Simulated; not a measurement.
# C: one candidate of a structure search

Aim: relax a trial structure of C and see where it ends.

Computed with an electronic-structure code (DFT PBE, scalar-relativistic, plane waves, PAW, unless a step's input says otherwise).

3 further runs of the same task are left out: 2 that didn't finish, 1 set aside as unsound or not needed.

**1. The structure to begin with**

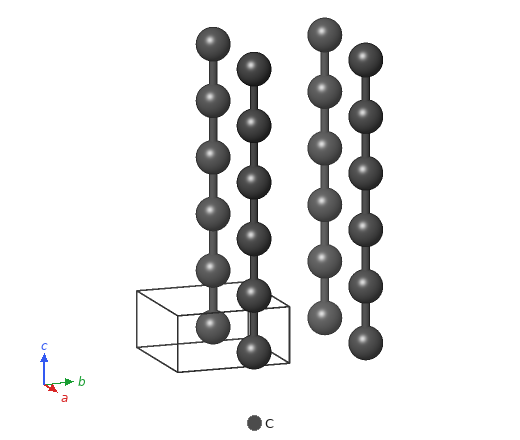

Start, viewed slightly off an axis; carbon dark grey. 2×2×6 cells are drawn.

Coordinates:

```
CELL_PARAMETERS angstrom
2.85418 0.00000 0.00000
0.00000 2.85418 0.00000
0.00000 0.00000 1.39243
ATOMIC_POSITIONS crystal
C 0.50000 0.50000 0.50000
```

Recipe of the guess: random cell by space group and Wyckoff sites (P4/mmm, No. 123). Its size is a rough estimate.

**2. A first look at the guess**

The input, input.yaml:

```yaml
crystal:
  lattice:
    - [2.85417644, 0.0, 0.0]
    - [0.0, 2.85417644, 0.0]
    - [0.0, 0.0, 1.39243364]
  atoms:
    - { symbol: C, position: [0.5, 0.5, 0.5] }
basis:
  ecutwfc: 420
kpoints:
  mp_grid: { grid: [6, 6, 12] }
hamiltonian:
  xc: pbe
scf:
  occupations: { method: gaussian, width: 0.1 }
  lower_state_search: "off"
output:
  forces: true
  stress: true
  eigenvalues: true
```

Launch:

```sh
$ dft run input.yaml --threads 1 --pin off --max-ram 2048MiB --backend cpu --events-out ev --progress --plain --runs-dir out
```

What it wrote (excerpt; [...] marks lines left out):

```text
Warning: RAYON_NUM_THREADS=1 ignored (pool sized by the plan → 1); use --threads N
[...]
Pseudopotentials: kind: paw
Pseudopotential: C, paw, valence charge 4, recommended cutoff 420 eV (normal), C.paw
Functional definition: PBE
[...]
Crystal: 1 atoms, lattice volume = 11.343 Å³
Basis set: ecut = 420 eV, 233 PW (Γ), exchange–correlation on 40×40×20 points (8 copies of the dense FFT grid, shifted against one another)
Bands: 6, of which v1, the nominal top of the filled ones, is band 2 counted from 1 (1 counted from 0)
Symmetry: 16 space group operations
Space group: P4/mmm (ITA 123), of the structure as read, at distance tolerance 2.2e-5 Å
k-points: 70 of 432
[...]
SCF iter   1: F=—  HF=-249.438602 eV  |F-HF|=—  |Δ(HF+E_count)|=         —  Δρ=4.14e-3  dr2=6.30e-4  ethr=1.77e-3  ⟨swp⟩=4.7  Hψ=3448  notcnv=0
[...]
SCF iter   6: F=-249.438888 eV  HF=-249.438888 eV  |F-HF|=1.90e-10  |Δ(HF+E_count)|=   1.67e-9  Δρ=2.42e-6  dr2=3.52e-10  ethr=1.99e-10  ⟨swp⟩=3.4  Hψ=1624  notcnv=0
[...]
SCF converged after 6 iterations
Free energy (F): -249.438888 eV
[...]
E sigma→0 (E₀):  -249.438888 eV
Fermi energy:    3.973927 eV
[...]
--- Forces (eV/Å), atoms counted from 1 ---
  atom   1  C      0.00000000    -0.00000000     0.00000000
[...]
--- Stress (GPa, compression-positive) ---
       12.702502       0.000000       0.000000
        0.000000      12.702502       0.000000
        0.000000       0.000000    -123.547114
  P = ⅓ Tr σ = -32.7140 GPa (-327.140 kbar)
--- Band table (eV; the first three rows and the last of 70) ---
  k-point 0: bands = ["-12.5010", "1.2733", "1.2733", "10.9152", "15.6288", "28.5802"]
[...]
```

It took 0.99 s on 1 thread of Intel Xeon Platinum 8488C (Sapphire Rapids), shared host; peak memory 0.37 GiB.

The probe gives pressure -32.7 GPa, largest force 0.00 eV/Å, gap on this mesh none (metal). A cheap, loose relaxation comes first.

(Continued in part 2 of 4.)
